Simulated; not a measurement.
**Nudged elastic band of Sr₈Ti₇O₂₄ (part 1 of 3)**

- system: Sr₈Ti₇O₂₄ (defect cell, 39 atoms in the cell)
- method: DFT, PBEsol, PAW, plane waves

The run did not end well.

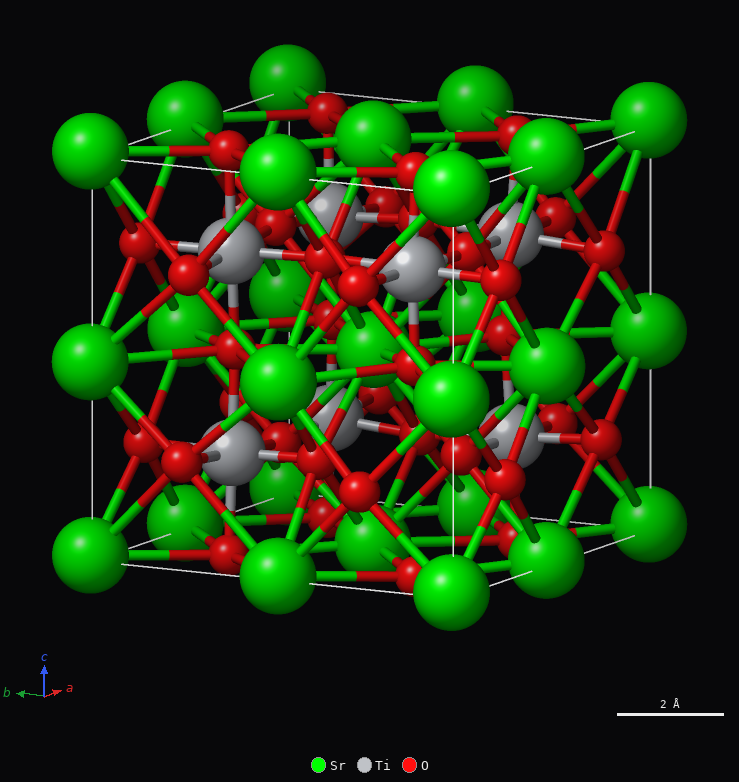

Fig. 1: The starting structure (ball-and-stick view of the cell of the calculation, seen at an oblique angle). An atom can appear more than once, as a periodic image.

**The input**
```yaml
crystal:
  lattice:
    - [7.782821, 0.000000, 0.000000]
    - [0.000000, 7.782821, 0.000000]
    - [0.000000, 0.000000, 7.782821]
  atoms:
    - { symbol: Sr, position: [0.010941, 0.010589, 0.011894] }
    - { symbol: Sr, position: [0.011540, 0.011708, 0.490286] }
    - { symbol: Sr, position: [0.009272, 0.490309, 0.008722] }
    - { symbol: Sr, position: [0.010387, 0.489522, 0.488559] }
    - { symbol: Sr, position: [0.489842, 0.009893, 0.010595] }
    - { symbol: Sr, position: [0.490317, 0.008303, 0.491652] }
    - { symbol: Sr, position: [0.487203, 0.488501, 0.010221] }
    - { symbol: Sr, position: [0.489767, 0.487912, 0.488487] }
    - { symbol: Ti, position: [0.249641, 0.249462, 0.750235] }
    - { symbol: Ti, position: [0.250456, 0.749108, 0.249600] }
    - { symbol: Ti, position: [0.249513, 0.750103, 0.748965] }
    - { symbol: Ti, position: [0.750468, 0.248724, 0.250322] }
    - { symbol: Ti, position: [0.749252, 0.251106, 0.750353] }
    - { symbol: Ti, position: [0.749956, 0.749624, 0.250238] }
    - { symbol: Ti, position: [0.749862, 0.750346, 0.750225] }
    - { symbol: O, position: [0.253949, 0.242730, 0.988878] }
    - { symbol: O, position: [0.257614, 0.246544, 0.510435] }
    - { symbol: O, position: [0.232758, 0.748248, 0.999479] }
    - { symbol: O, position: [0.268129, 0.750523, 0.503110] }
    - { symbol: O, position: [0.749348, 0.231521, 0.996799] }
    - { symbol: O, position: [0.751364, 0.266325, 0.499960] }
    - { symbol: O, position: [0.768234, 0.767407, 0.000073] }
    - { symbol: O, position: [0.730531, 0.732000, 0.499502] }
    - { symbol: O, position: [0.988943, 0.253000, 0.242265] }
    - { symbol: O, position: [0.999888, 0.262728, 0.748826] }
    - { symbol: O, position: [0.997104, 0.750017, 0.268548] }
    - { symbol: O, position: [0.000011, 0.732724, 0.732611] }
    - { symbol: O, position: [0.510683, 0.256850, 0.245279] }
    - { symbol: O, position: [0.503150, 0.234432, 0.749515] }
    - { symbol: O, position: [0.499889, 0.750445, 0.232436] }
    - { symbol: O, position: [0.500132, 0.764426, 0.768488] }
    - { symbol: O, position: [0.242687, 0.989012, 0.254189] }
    - { symbol: O, position: [0.235330, 0.996480, 0.748212] }
    - { symbol: O, position: [0.245294, 0.510553, 0.256147] }
    - { symbol: O, position: [0.264549, 0.499598, 0.751870] }
    - { symbol: O, position: [0.748279, 0.998964, 0.266598] }
    - { symbol: O, position: [0.763719, 0.998838, 0.731218] }
    - { symbol: O, position: [0.750015, 0.502259, 0.231740] }
    - { symbol: O, position: [0.736769, 0.498719, 0.767318] }
  symmetry: { detect: false }
kpoints:
  mp_grid: { grid: [1, 1, 1], shift: [0.25, 0.25, 0.25] }
hamiltonian:
  xc: pbesol
scf:
  occupations: { method: fermi_dirac, width: 0.01 }
neb:
  images: 5
  f_tol: 0.06
  max_iterations: 90
  relax_end_points: true
  final_atoms:
    - { symbol: Sr, position: [0.010941, 0.010589, 0.011894] }
    - { symbol: Sr, position: [0.011540, 0.011708, 0.490286] }
    - { symbol: Sr, position: [0.009272, 0.490309, 0.008722] }
    - { symbol: Sr, position: [0.010387, 0.489522, 0.488559] }
    - { symbol: Sr, position: [0.489842, 0.009893, 0.010595] }
    - { symbol: Sr, position: [0.490317, 0.008303, 0.491652] }
    - { symbol: Sr, position: [0.487203, 0.488501, 0.010221] }
    - { symbol: Sr, position: [0.489767, 0.487912, 0.488487] }
    - { symbol: Ti, position: [0.249641, 0.249462, 0.750235] }
    - { symbol: Ti, position: [0.250000, 0.250000, 0.250000] }
    - { symbol: Ti, position: [0.249513, 0.750103, 0.748965] }
    - { symbol: Ti, position: [0.750468, 0.248724, 0.250322] }
    - { symbol: Ti, position: [0.749252, 0.251106, 0.750353] }
    - { symbol: Ti, position: [0.749956, 0.749624, 0.250238] }
    - { symbol: Ti, position: [0.749862, 0.750346, 0.750225] }
    - { symbol: O, position: [0.253949, 0.242730, 0.988878] }
    - { symbol: O, position: [0.257614, 0.246544, 0.510435] }
    - { symbol: O, position: [0.232758, 0.748248, 0.999479] }
    - { symbol: O, position: [0.268129, 0.750523, 0.503110] }
    - { symbol: O, position: [0.749348, 0.231521, 0.996799] }
    - { symbol: O, position: [0.751364, 0.266325, 0.499960] }
    - { symbol: O, position: [0.768234, 0.767407, 0.000073] }
    - { symbol: O, position: [0.730531, 0.732000, 0.499502] }
    - { symbol: O, position: [0.988943, 0.253000, 0.242265] }
    - { symbol: O, position: [0.999888, 0.262728, 0.748826] }
    - { symbol: O, position: [0.997104, 0.750017, 0.268548] }
    - { symbol: O, position: [0.000011, 0.732724, 0.732611] }
    - { symbol: O, position: [0.510683, 0.256850, 0.245279] }
    - { symbol: O, position: [0.503150, 0.234432, 0.749515] }
    - { symbol: O, position: [0.499889, 0.750445, 0.232436] }
    - { symbol: O, position: [0.500132, 0.764426, 0.768488] }
    - { symbol: O, position: [0.242687, 0.989012, 0.254189] }
    - { symbol: O, position: [0.235330, 0.996480, 0.748212] }
    - { symbol: O, position: [0.245294, 0.510553, 0.256147] }
    - { symbol: O, position: [0.264549, 0.499598, 0.751870] }
    - { symbol: O, position: [0.748279, 0.998964, 0.266598] }
    - { symbol: O, position: [0.763719, 0.998838, 0.731218] }
    - { symbol: O, position: [0.750015, 0.502259, 0.231740] }
    - { symbol: O, position: [0.736769, 0.498719, 0.767318] }
```

Machine: 1 × NVIDIA H100 80GB HBM3, 5 threads of AMD EPYC, 65 GiB of memory available, shared host.

Launched with:
```bash
dft run in.yaml --threads 5 --pin off --max-ram 61750MiB --runs-dir r --events-out ev --progress --plain --backend cuda --devices 0, --max-vram 37GiB
```

**The program's output**
```
Pseudopotentials: kind: paw
Functional definition: PBEsol
  exchange = pbesol_x
  correlation = pbesol_c
parallel-image band execution: 3 concurrent image workers
NEB image 0
Crystal: 39 atoms, lattice volume = 471.423 Å³
Basis set: ecut = 420 eV, 9171 PW (Γ), exchange–correlation on 108×108×108 points (8 copies of the dense FFT grid, shifted against one another)
Bands: 193, of which v1, the nominal top of the filled ones, is band 154 counted from 1 (153 counted from 0)
Symmetry: 1 space group operations
k-points: 1
Non-local potential: Sr, projectors of the file, l = 0: 3, l = 1: 2, l = 2: 2
Non-local potential: Ti, projectors of the file, l = 0: 3, l = 1: 2, l = 2: 3, l = 3: 1
Non-local potential: O, projectors of the file, l = 0: 2, l = 1: 2, l = 2: 1
PAW form: soft (Blöchl's): semilocal exchange-correlation on the pseudo side does not see the compensation charge
PAW frozen core: Sr, regenerated for the run's functional, and the local potential with it (the file was generated under x = pbe(κ = 0.804, μ = 0.2195149727645171), c = pbe(β = 0.06672455060314922))
PAW frozen core: Ti, regenerated for the run's functional, and the local potential with it (the file was generated under x = pbe(κ = 0.804, μ = 0.2195149727645171), c = pbe(β = 0.06672455060314922))
PAW frozen core: O, regenerated for the run's functional, and the local potential with it (the file was generated under x = pbe(κ = 0.804, μ = 0.2195149727645171), c = pbe(β = 0.06672455060314922))
PAW one-centre angular grid: Sr, 110 points (default); XC on 64 Gauss nodes
PAW one-centre angular grid: Ti, 590 points (default); XC on 64 Gauss nodes
PAW one-centre angular grid: O, 110 points (default); XC on 64 Gauss nodes
Initial density: superposition of atomic densities (neutral atoms: chi_scale 0, normalization atom), corrected by the library's trained network
Initial wavefunctions: pseudopotential atomic-orbital guess
Functional: x = pbesol(κ = 0.804, μ = 0.12345679012345678), c = pbesol(β = 0.046)
SCF iter   1: F=—  HF=-58769.149992 eV  |F-HF|=—  |Δ(HF+E_count)|=         —  Δρ=3.19e-2  dr2=6.19e0  ethr=1.77e-3  ⟨swp⟩=7.0  Hψ=892  notcnv=0  defer=8
preconditioner: auto → Resta (q_TF=auto, 2.541 Å⁻¹)  ε∞=5.7  [insulator: Δε(μ)=0.113 eV  Ē_g=12.130 eV  σ=0.010 eV  W_gap=0.99  n_scr=122 (ndim 8)  ℏωp=26.3 eV  f_vac=0.003  D(μ)=1.37/eV (n_scr^D=0)  ε∞_Penn≈5.7]
SCF iter   2: F=—  HF=-58768.787756 eV  |F-HF|=—  |Δ(HF+E_count)|=   3.62e-1  Δρ=3.92e-2  dr2=1.21e1  ethr=1.77e-3  ⟨swp⟩=2.0  Hψ=229  notcnv=0  defer=27
preconditioner: auto → Kerker (q_TF=auto, 2.541 Å⁻¹)  [metal: Δε(μ)=0.010 eV  Ē_g=12.185 eV  σ=0.010 eV  W_gap=0.24  n_scr=122 (ndim 8)  ℏωp=26.3 eV  f_vac=0.003  D(μ)=108.12/eV (n_scr^D=2102)]
SCF iter   3: F=—  HF=-58768.596666 eV  |F-HF|=—  |Δ(HF+E_count)|=   1.91e-1  Δρ=9.46e-3  dr2=4.04e-1  ethr=1.77e-3  ⟨swp⟩=1.0  Hψ=162  notcnv=0  defer=27
SCF iter   4: F=—  HF=-58768.533192 eV  |F-HF|=—  |Δ(HF+E_count)|=   6.35e-2  Δρ=4.75e-3  dr2=8.87e-2  ethr=1.31e-4  ⟨swp⟩=2.0  Hψ=267  notcnv=0  defer=31
SCF iter   5: F=—  HF=-58768.525483 eV  |F-HF|=—  |Δ(HF+E_count)|=   7.71e-3  Δρ=2.02e-3  dr2=2.56e-2  ethr=2.88e-5  ⟨swp⟩=2.0  Hψ=168  notcnv=0  defer=31
SCF iter   6: F=—  HF=-58768.524031 eV  |F-HF|=—  |Δ(HF+E_count)|=   1.45e-3  Δρ=9.73e-4  dr2=3.93e-3  ethr=8.31e-6  ⟨swp⟩=2.0  Hψ=168  notcnv=0  defer=31
SCF iter   7: F=—  HF=-58768.523862 eV  |F-HF|=—  |Δ(HF+E_count)|=   1.70e-4  Δρ=4.92e-4  dr2=1.28e-3  ethr=1.28e-6  ⟨swp⟩=1.0  Hψ=162  notcnv=0  defer=31
SCF iter   8: F=—  HF=-58768.523097 eV  |F-HF|=—  |Δ(HF+E_count)|=   7.65e-4  Δρ=1.15e-4  dr2=9.62e-5  ethr=4.15e-7  ⟨swp⟩=1.0  Hψ=162  notcnv=0  defer=31
SCF iter   9: F=—  HF=-58768.522977 eV  |F-HF|=—  |Δ(HF+E_count)|=   1.20e-4  Δρ=9.84e-5  dr2=4.33e-5  ethr=3.12e-8  ⟨swp⟩=2.0  Hψ=232  notcnv=0  defer=31
SCF iter  10: F=—  HF=-58768.522975 eV  |F-HF|=—  |Δ(HF+E_count)|=   2.07e-6  Δρ=4.35e-5  dr2=9.58e-6  ethr=1.41e-8  ⟨swp⟩=2.0  Hψ=217  notcnv=0  defer=31
SCF iter  11: F=—  HF=-58768.522975 eV  |F-HF|=—  |Δ(HF+E_count)|=   3.42e-7  Δρ=2.46e-5  dr2=2.09e-6  ethr=3.11e-9  ⟨swp⟩=2.0  Hψ=217  notcnv=0  defer=31
SCF iter  12: F=—  HF=-58768.522976 eV  |F-HF|=—  |Δ(HF+E_count)|=   2.03e-7  Δρ=9.25e-6  dr2=6.25e-7  ethr=6.80e-10  ⟨swp⟩=2.0  Hψ=217  notcnv=0  defer=31
SCF iter  13: F=—  HF=-58768.522976 eV  |F-HF|=—  |Δ(HF+E_count)|=   4.69e-8  Δρ=6.44e-6  dr2=1.77e-7  ethr=2.03e-10  ⟨swp⟩=2.0  Hψ=209  notcnv=0  defer=31
SCF iter  14: F=-58768.522976 eV  HF=-58768.522976 eV  |F-HF|=3.66e-8  |Δ(HF+E_count)|=  8.08e-10  Δρ=2.73e-6  dr2=4.66e-8  ethr=3.25e-11  ⟨swp⟩=4.0  Hψ=556  notcnv=0
SCF 1 converged in 14 iterations: F = -58768.522976 eV  dr2 = 4.66e-8
  greatest PAW one-centre occupation: 0.999 electrons in one spin orbital (limit 2), on the Ti atom at site 10 (counted from 0), in its partial waves of l = 0
NSCF: frozen V_eff on 1 k-points
NEB image 6
SCF iter   1: F=—  HF=-58767.412607 eV  |F-HF|=—  |Δ(HF+E_count)|=         —  Δρ=3.30e-2  dr2=6.78e0  ethr=1.77e-3  ⟨swp⟩=7.0  Hψ=862  notcnv=0  defer=8
preconditioner: auto → Resta (q_TF=auto, 2.541 Å⁻¹)  ε∞=5.8  [insulator: Δε(μ)=0.123 eV  Ē_g=11.994 eV  σ=0.010 eV  W_gap=1.00  n_scr=122 (ndim 8)  ℏωp=26.3 eV  f_vac=0.001  D(μ)=0.87/eV (n_scr^D=0)  ε∞_Penn≈5.8]
SCF iter   2: F=—  HF=-58767.001190 eV  |F-HF|=—  |Δ(HF+E_count)|=   4.11e-1  Δρ=3.25e-2  dr2=5.44e0  ethr=1.77e-3  ⟨swp⟩=2.0  Hψ=244  notcnv=0  defer=28
SCF iter   3: F=—  HF=-58766.623759 eV  |F-HF|=—  |Δ(HF+E_count)|=   3.77e-1  Δρ=7.97e-3  dr2=4.42e-1  ethr=1.77e-3  ⟨swp⟩=2.0  Hψ=165  notcnv=0  defer=28
SCF iter   4: F=—  HF=-58766.575399 eV  |F-HF|=—  |Δ(HF+E_count)|=   4.84e-2  Δρ=1.31e-2  dr2=9.61e-1  ethr=1.44e-4  ⟨swp⟩=2.0  Hψ=223  notcnv=0  defer=32
NSCF: frozen V_eff on 1 k-points
NEB end point (image 0): max|allowed force component| = 2.916e-2 eV/Å (the criterion of neb.relax_end_points is 1.200e-2)
NEB end point (image 6): max|allowed force component| = 3.362e0 eV/Å (the criterion of neb.relax_end_points is 1.200e-2)
NEB image 0, for its relaxation
Initial density: handed on by an earlier stage of this run
Initial wavefunctions: those handed on with the density
preconditioner: auto → Resta (q_TF=auto, 2.541 Å⁻¹)  ε∞=5.6  [insulator: Δε(μ)=0.030 eV  Ē_g=12.256 eV  σ=0.010 eV  W_gap=0.63  n_scr=122 (ndim 8)  ℏωp=26.3 eV  f_vac=0.003  D(μ)=63.81/eV (n_scr^D=948)  ε∞_Penn≈5.6]
NEB image 0, for its relaxation
preconditioner: auto → Resta (q_TF=auto, 2.541 Å⁻¹)  ε∞=5.6  [insulator: Δε(μ)=0.034 eV  Ē_g=12.256 eV  σ=0.010 eV  W_gap=0.69  n_scr=122 (ndim 8)  ℏωp=26.3 eV  f_vac=0.003  D(μ)=56.58/eV (n_scr^D=798)  ε∞_Penn≈5.6]
NEB image 0, for its relaxation
preconditioner: auto → Resta (q_TF=auto, 2.541 Å⁻¹)  ε∞=5.6  [insulator: Δε(μ)=0.030 eV  Ē_g=12.255 eV  σ=0.010 eV  W_gap=0.63  n_scr=122 (ndim 8)  ℏωp=26.3 eV  f_vac=0.003  D(μ)=63.62/eV (n_scr^D=948)  ε∞_Penn≈5.6]
NEB image 0, for its relaxation
preconditioner: auto → Resta (q_TF=auto, 2.541 Å⁻¹)  ε∞=5.6  [insulator: Δε(μ)=0.030 eV  Ē_g=12.255 eV  σ=0.010 eV  W_gap=0.64  n_scr=122 (ndim 8)  ℏωp=26.3 eV  f_vac=0.003  D(μ)=62.59/eV (n_scr^D=924)  ε∞_Penn≈5.6]
NEB image 0
preconditioner: auto → Resta (q_TF=auto, 2.541 Å⁻¹)  ε∞=5.6  [insulator: Δε(μ)=0.030 eV  Ē_g=12.254 eV  σ=0.010 eV  W_gap=0.64  n_scr=122 (ndim 8)  ℏωp=26.3 eV  f_vac=0.003  D(μ)=62.58/eV (n_scr^D=924)  ε∞_Penn≈5.6]
NSCF: frozen V_eff on 1 k-points
NEB end point (image 0): relaxed in 31 SCF iterations, 0.000803 eV lower, largest move of an atom 0.008 Å; not tested for a saddle point
NEB image 6, for its relaxation
preconditioner: auto → Kerker (q_TF=auto, 2.541 Å⁻¹)  [metal: Δε(μ)=0.012 eV  Ē_g=12.102 eV  σ=0.010 eV  W_gap=0.29  n_scr=122 (ndim 8)  ℏωp=26.3 eV  f_vac=0.001  D(μ)=94.74/eV (n_scr^D=1742)]
NEB image 6, for its relaxation
preconditioner: auto → Resta (q_TF=auto, 2.541 Å⁻¹)  ε∞=5.6  [insulator: Δε(μ)=0.048 eV  Ē_g=12.300 eV  σ=0.010 eV  W_gap=0.83  n_scr=122 (ndim 8)  ℏωp=26.3 eV  f_vac=0.003  D(μ)=32.38/eV (n_scr^D=364)  ε∞_Penn≈5.6]
NEB image 6, for its relaxation
preconditioner: auto → Kerker (q_TF=auto, 2.541 Å⁻¹)  [metal: Δε(μ)=0.015 eV  Ē_g=12.266 eV  σ=0.010 eV  W_gap=0.35  n_scr=122 (ndim 8)  ℏωp=26.3 eV  f_vac=0.003  D(μ)=87.81/eV (n_scr^D=1550)]
preconditioner: auto → Resta (q_TF=auto, 2.541 Å⁻¹)  ε∞=5.6  [insulator: Δε(μ)=0.094 eV  Ē_g=12.262 eV  σ=0.010 eV  W_gap=0.98  n_scr=122 (ndim 8)  ℏωp=26.3 eV  f_vac=0.003  D(μ)=3.51/eV (n_scr^D=18)  ε∞_Penn≈5.6]
NEB image 6, for its relaxation
preconditioner: auto → Resta (q_TF=auto, 2.541 Å⁻¹)  ε∞=5.6  [insulator: Δε(μ)=0.031 eV  Ē_g=12.256 eV  σ=0.010 eV  W_gap=0.66  n_scr=122 (ndim 8)  ℏωp=26.3 eV  f_vac=0.003  D(μ)=62.76/eV (n_scr^D=924)  ε∞_Penn≈5.6]
NEB image 6, for its relaxation
preconditioner: auto → Resta (q_TF=auto, 2.541 Å⁻¹)  ε∞=5.6  [insulator: Δε(μ)=0.024 eV  Ē_g=12.254 eV  σ=0.010 eV  W_gap=0.53  n_scr=122 (ndim 8)  ℏωp=26.3 eV  f_vac=0.003  D(μ)=75.17/eV (n_scr^D=1236)  ε∞_Penn≈5.6]
preconditioner: auto → Kerker (q_TF=auto, 2.541 Å⁻¹)  [metal: Δε(μ)=0.014 eV  Ē_g=12.255 eV  σ=0.010 eV  W_gap=0.33  n_scr=122 (ndim 8)  ℏωp=26.3 eV  f_vac=0.003  D(μ)=91.59/eV (n_scr^D=1646)]
NEB image 6, for its relaxation
preconditioner: auto → Resta (q_TF=auto, 2.541 Å⁻¹)  ε∞=5.6  [insulator: Δε(μ)=0.025 eV  Ē_g=12.258 eV  σ=0.010 eV  W_gap=0.55  n_scr=122 (ndim 8)  ℏωp=26.3 eV  f_vac=0.003  D(μ)=73.17/eV (n_scr^D=1212)  ε∞_Penn≈5.6]
NEB image 6, for its relaxation
preconditioner: auto → Resta (q_TF=auto, 2.541 Å⁻¹)  ε∞=5.6  [insulator: Δε(μ)=0.038 eV  Ē_g=12.270 eV  σ=0.010 eV  W_gap=0.74  n_scr=122 (ndim 8)  ℏωp=26.3 eV  f_vac=0.003  D(μ)=48.29/eV (n_scr^D=618)  ε∞_Penn≈5.6]
preconditioner: auto → Kerker (q_TF=auto, 2.541 Å⁻¹)  [metal: Δε(μ)=0.016 eV  Ē_g=12.264 eV  σ=0.010 eV  W_gap=0.37  n_scr=122 (ndim 8)  ℏωp=26.3 eV  f_vac=0.003  D(μ)=88.64/eV (n_scr^D=1574)]
NEB image 6, for its relaxation
preconditioner: auto → Resta (q_TF=auto, 2.541 Å⁻¹)  ε∞=5.6  [insulator: Δε(μ)=0.025 eV  Ē_g=12.258 eV  σ=0.010 eV  W_gap=0.56  n_scr=122 (ndim 8)  ℏωp=26.3 eV  f_vac=0.003  D(μ)=72.06/eV (n_scr^D=1188)  ε∞_Penn≈5.6]
preconditioner: auto → Kerker (q_TF=auto, 2.541 Å⁻¹)  [metal: Δε(μ)=0.020 eV  Ē_g=12.259 eV  σ=0.010 eV  W_gap=0.46  n_scr=122 (ndim 8)  ℏωp=26.3 eV  f_vac=0.003  D(μ)=82.05/eV (n_scr^D=1364)]
NEB image 6, for its relaxation
preconditioner: auto → Resta (q_TF=auto, 2.541 Å⁻¹)  ε∞=5.6  [insulator: Δε(μ)=0.042 eV  Ē_g=12.257 eV  σ=0.010 eV  W_gap=0.79  n_scr=122 (ndim 8)  ℏωp=26.3 eV  f_vac=0.003  D(μ)=39.49/eV (n_scr^D=460)  ε∞_Penn≈5.6]
```

The PBEsol path search behind this (39 atoms in its input) lasted 4 min of wall time on one NVIDIA H100 GPU, with 5 threads of AMD EPYC 7R13. The machine was shared with other jobs. The program was a development build.
